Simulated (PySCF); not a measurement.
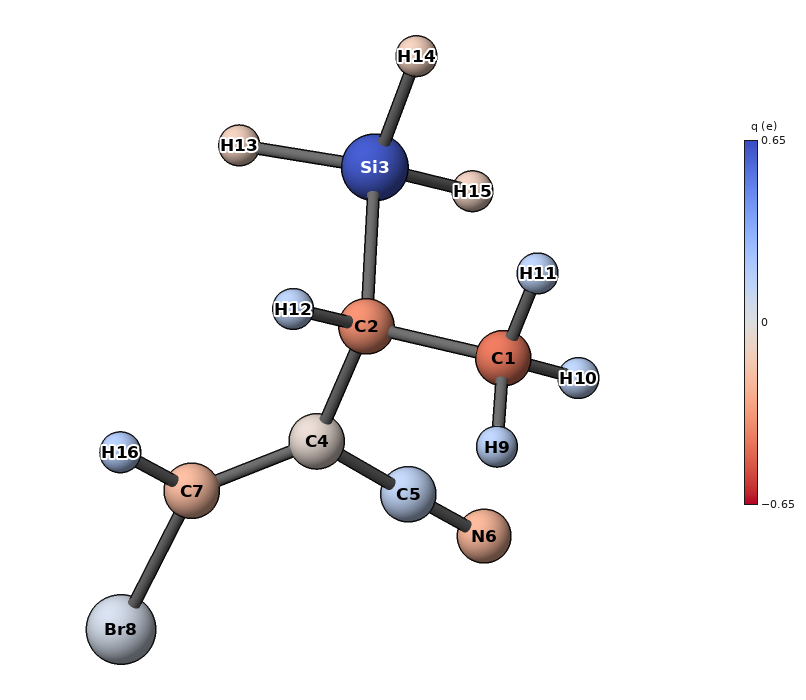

Atoms are coloured by their IAO charges. The geometry was computed by an optimisation with GFN2-xTB. No frequency run is at hand to confirm it as a minimum. Method: PBE0/pcSseg-1, gas phase (PySCF 2.14.0).

List the IAO charges.

| atom | value (e) |
| --- | --- |
| C1 | −0.42 |
| C2 | −0.35 |
| Si3 | 0.60 |
| C4 | −0.04 |
| C5 | 0.13 |
| N6 | −0.22 |
| C7 | −0.21 |
| Br8 | 0.06 |
| H9 | 0.15 |
| H10 | 0.15 |
| H11 | 0.15 |
| H12 | 0.15 |
| H13 | −0.11 |
| H14 | −0.11 |
| H15 | −0.10 |
| H16 | 0.18 |

The geometry is semi-empirical. Around Br, Si such bond lengths and angles can be off by a tenth of an ångström or more and by several degrees, and values that hang on the shape move with them.

The PBE0/pcSseg-1 NMR shielding run behind this (16 atoms in its input) took 20 s of wall time on one thread of AMD EPYC 9R45, with a peak memory of 0.87 GiB. The host was shared with other jobs, which can slow a run.
